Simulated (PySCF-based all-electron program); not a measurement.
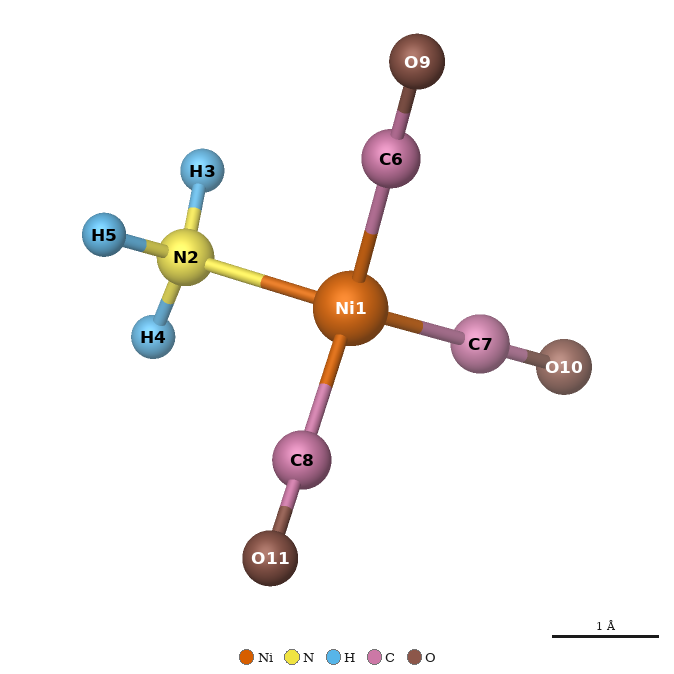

Figure drawn from computed geometries-based all-electron program.

The view is orthographic, and the bar gives the scale. The species is neutral and a spin singlet. Geometry: a fixed input geometry, not necessarily a minimum.

Reconstruct the coordinates (Å) as seen: x to the right, y up, z towards the viewer, origin at the mean of the atomic positions.

```xyz
11
C3H3NNiO3
Ni   0.38  -0.12   0.23
N   -1.19   0.37  -0.73
H   -1.03   1.19  -1.31
H   -1.50  -0.39  -1.35
H   -1.96   0.58  -0.10
C    0.76   1.31   1.24
C    1.61  -0.45  -1.02
C   -0.09  -1.56   1.18
O    1.01   2.23   1.90
O    2.40  -0.67  -1.83
O   -0.39  -2.49   1.79
```
